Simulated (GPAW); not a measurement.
**STM contrast on a 8-layer slab of V(100)**

Aim: Tersoff-Hamann images of a 8-layer slab of V(100) at several biases.

Program: GPAW 26.7.0. Level of theory: GPAW, PAW setups; slab in vacuum, relaxation, in the first sound run; inputs show where later runs differ. Results are calculated unless marked as measured.

### 1. Set-up

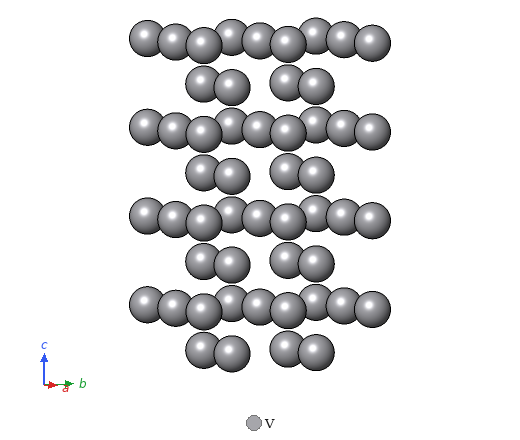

Start, viewed from the side, with the c axis up; vanadium grey. 2×2×1 cells are drawn. Some periodic images of atoms are drawn too.

The cell holds 8 atoms: 8 V. Its edges and angles: a = 3.020 Å, b = 3.020 Å, c = 28.570 Å, α = 90.0°, β = 90.0°, γ = 90.0°. Vacuum lies along c.

### 2. Relaxing the atoms

The atoms are relaxed first, since the surface dipole, and with it the work function, follows the positions of the outer layers. The lowest 4 atoms are held at bulk positions and keep their forces.

Contents of run.py:

```python
import json
import numpy as np
from ase import Atoms
from ase.constraints import FixAtoms
from ase.optimize import BFGS
from gpaw import GPAW, PW

slab = Atoms(
    ['V', 'V', 'V', 'V', 'V', 'V', 'V', 'V'],
    positions=[
        [1.51000, 1.51000, 9.00000],
        [0.00000, 0.00000, 10.51000],
        [1.51000, 1.51000, 12.02000],
        [0.00000, 0.00000, 13.53000],
        [1.51000, 1.51000, 15.04000],
        [0.00000, 0.00000, 16.55000],
        [1.51000, 1.51000, 18.06000],
        [0.00000, 0.00000, 19.57000]],
    cell=[[3.02, 0.0, 0.0], [0.0, 3.02, 0.0], [0.0, 0.0, 28.57]],
    pbc=[True, True, False])

slab.calc = GPAW(mode=PW(400), xc='PBE', kpts={'size': (10, 10, 1), 'gamma': True},
                 occupations={'name': 'fermi-dirac', 'width': 0.1}, nbands='160%',
                 convergence={'density': 1e-05}, maxiter=200,
                 poissonsolver={'dipolelayer': 'xy'},
                 symmetry={'tolerance': 1e-3, 'extra_ids': [1, 1, 1, 1, 0, 0, 0, 0]}, txt='slab.txt')
result = {}
slab.set_constraint(FixAtoms([0, 1, 2, 3]))
path = []
opt = BFGS(slab, maxstep=0.2)
opt.attach(lambda: path.append((slab.get_potential_energy(), slab.positions.tolist(), slab.get_forces().tolist())))
result['relaxed'] = bool(opt.run(fmax=0.03, steps=40))
result['path'] = path
energy = slab.get_potential_energy()
fermi = slab.calc.get_fermi_level()
v = slab.calc.get_electrostatic_potential().mean((0, 1)) - fermi
n = slab.calc.get_pseudo_density().mean((0, 1))
L = slab.cell[2, 2]
z = np.arange(len(v)) * L / len(v)
low, high = slab.positions[:, 2].min(), slab.positions[:, 2].max()
below, above = np.interp([low - 6.8, high + 6.8], z, v)
slopes = [np.interp(x, z, np.gradient(v, z)) for x in (low - 6.8, high + 6.8)]
eps = np.array([[slab.calc.get_eigenvalues(k, s) for k in range(len(slab.calc.get_ibz_k_points()))]
                for s in range(slab.calc.get_number_of_spins())]) - fermi
top, bottom = eps[eps < 0].max(), eps[eps > 0].min()
dipole = slab.get_dipole_moment()[2]
print(f'energy {energy:.4f} eV, Fermi level {fermi:.4f} eV, dipole {dipole:.5f} e A')
print(f'potential 6.8 A off the faces, from the Fermi level: lower {below:.4f} eV, upper {above:.4f} eV')
print(f'slope of the potential there: lower {slopes[0]:.5f}, upper {slopes[1]:.5f} eV/A')
print(f'nearest levels on the mesh: {top:.4f} and {bottom:.4f} eV')
print('magnetic moment', round(slab.get_magnetic_moment(), 3))
result.update(energy=energy, fermi=fermi, dipole=dipole, below=below, above=above, slopes=slopes, edges=[top, bottom],
              z=z.tolist(), v=v.tolist(), n=n.tolist(), positions=slab.positions.tolist(),
              forces=slab.get_forces(apply_constraint=False).tolist(), moments=slab.get_magnetic_moments().tolist())
json.dump(result, open('result.json', 'w'))
```

Launch:

```console
> OMP_NUM_THREADS=1 OPENBLAS_NUM_THREADS=1 python run.py
```

Output:

```text
Step          Energy          fmax
BFGS:    0      -65.167511        1.079303
BFGS:    1      -65.192594        0.985390
BFGS:    2      -65.269725        0.523562
BFGS:    3      -65.277012        0.200824
BFGS:    4      -65.278474        0.197828
BFGS:    5      -65.285057        0.162439
BFGS:    6      -65.285917        0.176354
BFGS:    7      -65.287266        0.167097
BFGS:    8      -65.289008        0.150388
BFGS:    9      -65.291887        0.210673
BFGS:   10      -65.294017        0.205606
BFGS:   11      -65.295363        0.150768
BFGS:   12      -65.296000        0.091739
BFGS:   13      -65.296589        0.068597
BFGS:   14      -65.296839        0.031121
BFGS:   15      -65.296886        0.006325
energy -65.0989 eV, Fermi level 1.8846 eV, dipole 0.00653 e A
potential 6.8 A off the faces, from the Fermi level: lower 3.8535 eV, upper 3.7297 eV
slope of the potential there: lower -0.00006, upper 0.00003 eV/A
nearest levels on the mesh: -0.0176 and 0.0017 eV
magnetic moment 0.0
```

Run time: 46 min. Hardware: 1 thread of Intel Xeon 6975P-C (Granite Rapids), shared host; peak memory 0.34 GiB.

This run has no spin polarisation, although V can carry a moment.

Step by step:

```
step  energy less that of the first step (eV)  largest force (eV/Å)
   1                                   0.0000                1.0793
   2                                  -0.0267                0.9854
   3                                  -0.1184                0.5236
   4                                  -0.1224                0.2008
   5                                  -0.1242                0.1978
   6                                  -0.1324                0.1624
   7                                  -0.1330                0.1764
   8                                  -0.1340                0.1671
   9                                  -0.1356                0.1504
  10                                  -0.1387                0.2107
  11                                  -0.1415                0.2056
  12                                  -0.1437                0.1508
  13                                  -0.1448                0.0917
  14                                  -0.1457                0.0686
  15                                  -0.1459                0.0311
  16                                  -0.1459                0.0063
```

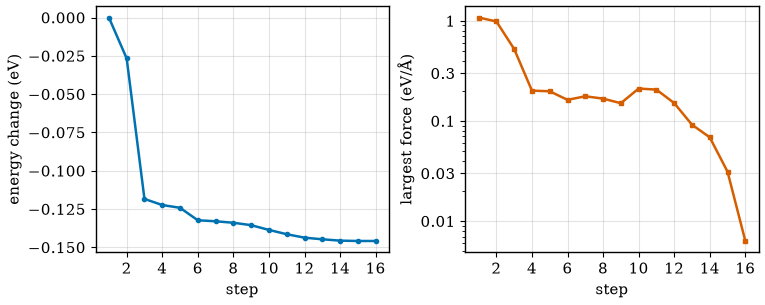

Energy and largest force along the relaxation.

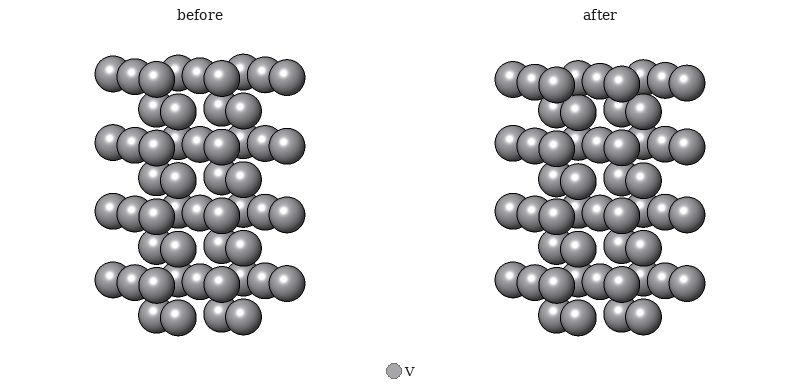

Before and after, at one scale.

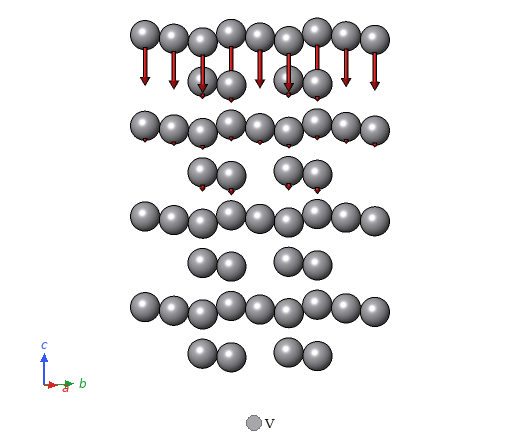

Displacements in the relaxation, exaggerated; the longest in the cell stands for 0.24 Å. 2×2×1 cells are drawn. Some periodic images of atoms are drawn too.

The atoms that moved most (Å):

| atom | dx | dy | dz | length |
| --- | --- | --- | --- | --- |
| V8 | 0.000 | 0.000 | -0.244 | 0.244 |
| V5 | 0.000 | 0.000 | -0.047 | 0.047 |
| V7 | 0.000 | 0.000 | -0.035 | 0.035 |
| V6 | 0.000 | 0.000 | -0.030 | 0.030 |

Final coordinates:

```xyz
8
Lattice="3.0200 0.0000 0.0000 0.0000 3.0200 0.0000 0.0000 0.0000 28.5700" Properties=species:S:1:pos:R:3
V     1.5100    1.5100    9.0000
V     0.0000    0.0000   10.5100
V     1.5100    1.5100   12.0200
V     0.0000    0.0000   13.5300
V     1.5100    1.5100   14.9934
V     0.0000    0.0000   16.5200
V     1.5100    1.5100   18.0252
V     0.0000    0.0000   19.3264
```

Numbers from this step:

```
dipole along the normal                    : 0.006529 e·Å
levels nearest the Fermi level on the mesh : -0.01764, 0.001692 eV from the Fermi level
upper work function                        : 3.730 eV
lower work function                        : 3.854 eV
```

The electrostatic potential energy of an electron (without an applied field's), less the Fermi level, planar mean oscillates, so the rows of the table below give means over windows of 1.48 Å about each position, cut where the curve ends. Its maxima inside the range that stand out by 2 % of the span (Å: eV): 9.7: -5.54, 11.2: -5.59, 12.8: -5.50, 14.3: -6.06, 15.8: -5.29, 17.2: -5.61, 18.6: -8.54. Its minima: 9.0: -13.6, 10.5: -13.3, 12.1: -13.3, 13.5: -13.4, 15.0: -13.3, 16.5: -13.5, 18.1: -13.6, 19.3: -13.9.

The electrostatic potential energy of an electron (without an applied field's), less the Fermi level, planar mean by z; means over each step:

```csv
z (Å),"electrostatic potential energy of an electron (without an applied field's), less the Fermi level, planar mean (eV)"
0.74,3.85
2.22,3.85
3.70,3.85
5.18,3.84
6.66,3.51
8.14,-2.67
9.62,-9.31
11.10,-9.24
12.58,-9.21
14.06,-9.61
15.54,-9.07
17.02,-9.33
18.50,-11.3
19.98,-4.85
21.46,3.26
22.94,3.71
24.42,3.73
25.90,3.73
27.38,3.73
```

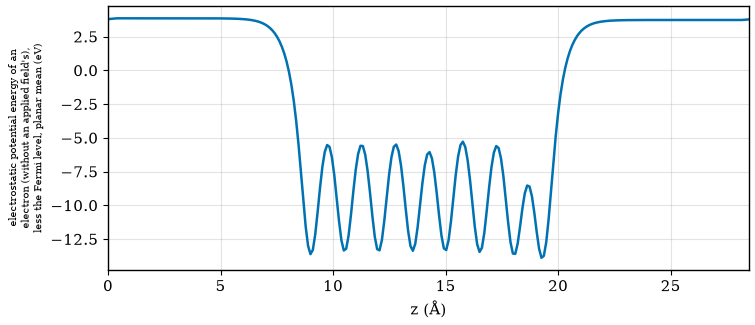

Electrostatic potential energy of an electron (without an applied field's), less the Fermi level, planar mean, plotted against z.

The pseudo valence density, planar mean oscillates, so the rows of the table below give means over windows of 1.48 Å about each position, cut where the curve ends. Its maxima inside the range that stand out by 2 % of the span (Å: e/Å³): 9.1: 1.58, 10.6: 1.65, 12.1: 1.68, 13.5: 1.70, 15.0: 1.69, 16.5: 1.70, 18.0: 1.71, 19.3: 1.66. Its minima: 9.7: 0.398, 11.2: 0.396, 12.7: 0.404, 14.2: 0.437, 15.7: 0.404, 17.4: 0.413, 18.6: 0.563.

Table of pseudo valence density, planar mean by z; means over each step:

```
z (Å)  pseudo valence density, planar mean (e/Å³)
 3.70                                      1.7e-5
 5.18                                      3.8e-4
 6.66                                     0.00809
 8.14                                       0.351
 9.62                                       0.929
11.10                                       0.934
12.58                                       0.936
14.06                                       0.976
15.54                                       0.925
17.02                                       0.943
18.50                                        1.12
19.98                                       0.571
21.46                                      0.0116
22.94                                      5.2e-4
24.42                                      2.2e-5
```

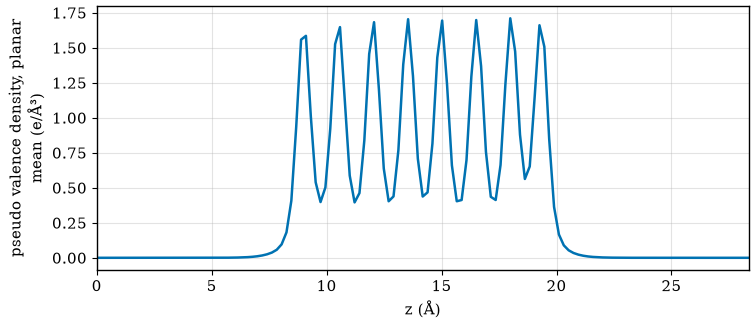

Pseudo valence density, planar mean against z.

The relaxation lowered the energy of the cell by 0.146 eV (energies extrapolated to zero smearing; the optimiser's log prints free energies). The largest force left on a free atom is 0.0063 eV/Å.

### 3. Plane waves, PBE

With the geometry fixed, the planar mean of the potential gives the vacuum level on each side.

This step: GPAW, PAW setups; slab in vacuum (GPAW 26.7.0).

Edit run.py of step 2 so:

```diff
@@ -3,4 +3,3 @@
 from ase import Atoms
-from ase.constraints import FixAtoms
-from ase.optimize import BFGS
+from ase.dft.stm import STM
 from gpaw import GPAW, PW
@@ -14,6 +13,6 @@
         [0.00000, 0.00000, 13.53000],
-        [1.51000, 1.51000, 15.04000],
-        [0.00000, 0.00000, 16.55000],
-        [1.51000, 1.51000, 18.06000],
-        [0.00000, 0.00000, 19.57000]],
+        [1.51000, 1.51000, 14.99344],
+        [-0.00000, -0.00000, 16.52001],
+        [1.51000, 1.51000, 18.02515],
+        [-0.00000, -0.00000, 19.32636]],
     cell=[[3.02, 0.0, 0.0], [0.0, 3.02, 0.0], [0.0, 0.0, 28.57]],
@@ -25,10 +24,4 @@
                  poissonsolver={'dipolelayer': 'xy'},
-                 symmetry={'tolerance': 1e-3, 'extra_ids': [1, 1, 1, 1, 0, 0, 0, 0]}, txt='slab.txt')
+                 symmetry={'tolerance': 1e-3}, txt='slab.txt')
 result = {}
-slab.set_constraint(FixAtoms([0, 1, 2, 3]))
-path = []
-opt = BFGS(slab, maxstep=0.2)
-opt.attach(lambda: path.append((slab.get_potential_energy(), slab.positions.tolist(), slab.get_forces().tolist())))
-result['relaxed'] = bool(opt.run(fmax=0.03, steps=40))
-result['path'] = path
 energy = slab.get_potential_energy()
@@ -54,2 +47,16 @@
               forces=slab.get_forces(apply_constraint=False).tolist(), moments=slab.get_magnetic_moments().tolist())
+
+# Images need the states of the whole zone, up to time reversal
+slab.calc = slab.calc.fixed_density(symmetry={'point_group': False}, txt='states.txt',
+                                    convergence={'bands': 'CBM+1.8'})
+stm = STM(slab)
+result['stm'] = []
+for bias in [-2.0, -1.0, 1.5]:
+    height = high + 4.0
+    current = stm.get_averaged_current(bias, height)
+    x, y, h = stm.scan(bias, current)
+    i, f = divmod(height / L * stm.ldos.shape[2], 1)
+    I = abs((1 - f) * stm.ldos[:, :, int(i)] + f * stm.ldos[:, :, int(i) + 1])
+    print(f'bias {bias} V: mean current at 4.0 A {current:.4e}, corrugation {np.ptp(h):.4f} A')
+    result['stm'].append(dict(bias=bias, current=current, h=(h - high).tolist(), I=I.tolist()))
 json.dump(result, open('result.json', 'w'))
```

Output:

```text
energy -65.0989 eV, Fermi level 1.8848 eV, dipole 0.00623 e A
potential 6.8 A off the faces, from the Fermi level: lower 3.8532 eV, upper 3.7291 eV
slope of the potential there: lower -0.00003, upper -0.00001 eV/A
nearest levels on the mesh: -0.0176 and 0.0018 eV
magnetic moment 0.0
bias -2.0 V: mean current at 4.0 A 6.8606e-05, corrugation 0.0319 A
bias -1.0 V: mean current at 4.0 A 6.3255e-05, corrugation 0.0151 A
bias 1.5 V: mean current at 4.0 A 2.4819e-04, corrugation 0.0501 A
```

Run time: 7.9 min. Hardware: 1 thread; peak memory 0.8 GiB.

Numbers from this step:

```yaml
dipole_along_the_normal: 0.006235 e·Å
levels_nearest_the_fermi_level_on_the_mesh: -0.01763, 0.001766 eV from the Fermi level
upper_work_function: 3.729 eV
lower_work_function: 3.853 eV
corrugation_minus_2: 0.03191 Å
corrugation_minus_1: 0.01505 Å
corrugation_1p5: 0.05008 Å
```

The electrostatic potential energy of an electron (without an applied field's), less the Fermi level, planar mean oscillates, so the rows of the table below give means over windows of 1.48 Å about each position, cut where the curve ends. Its maxima inside the range that stand out by 2 % of the span (Å: eV): 9.7: -5.54, 11.2: -5.59, 12.8: -5.50, 14.3: -6.06, 15.8: -5.29, 17.2: -5.61, 18.6: -8.54. Its minima: 9.0: -13.6, 10.5: -13.3, 12.1: -13.3, 13.5: -13.4, 15.0: -13.3, 16.5: -13.5, 18.1: -13.6, 19.3: -13.9.

Table of electrostatic potential energy of an electron (without an applied field's), less the Fermi level, planar mean by z; means over each step:

(Unchanged from step 2.)

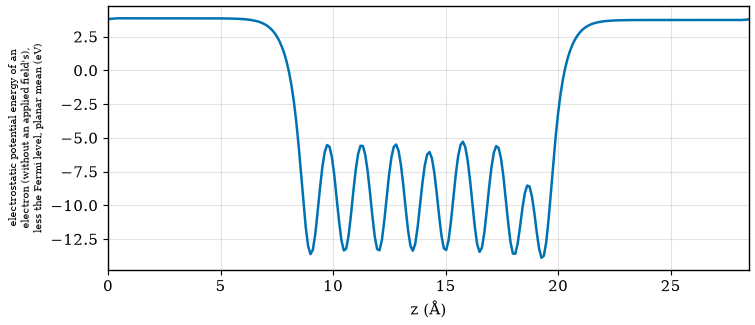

Electrostatic potential energy of an electron (without an applied field's), less the Fermi level, planar mean, plotted against z.

(Part 1 of 2 ends here.)

[Logs are printed without paths, hosts, clocks, repeated set-up lines and the standing remarks that a program may print on its own settings, such as how far it seeks lower states.]

[Hosts, paths, dates, database ids (printed as entryN), source tags and the programs' standing remarks are cut or masked in the printed files.]
